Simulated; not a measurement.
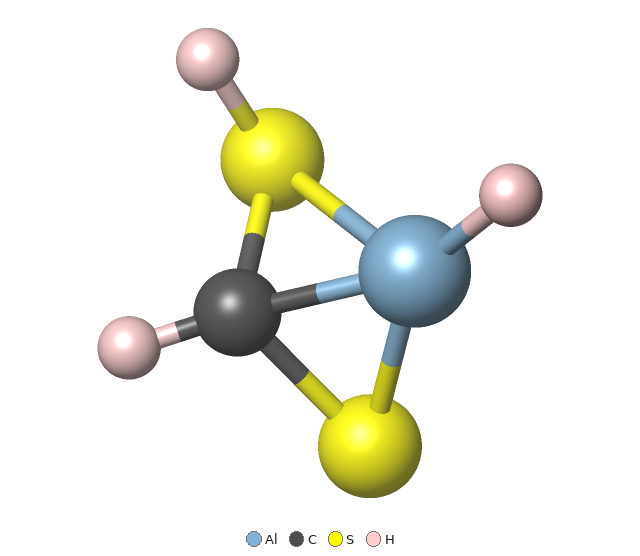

The computed structure is the end point of a PBE0-D4/def2-TZVP optimisation. No frequency run is at hand to confirm it as a minimum. Level of theory: RKS PBE0-D4/def2-TZVPP.

Predict the main results.

The species is CH3AlS2.
- HOMO energy (Kohn–Sham orbital): −5.99 eV
- LUMO energy (Kohn–Sham orbital): −0.78 eV
- HOMO–LUMO gap: 5.21 eV
- dispersion correction: −16.9 kJ/mol

Cost: the PBE0-D4/def2-TZVPP run behind this (7 atoms in its input) needed 1.4 s (wall time) on 2 threads of AMD EPYC 9R45. The host was shared, and the program was a development build.
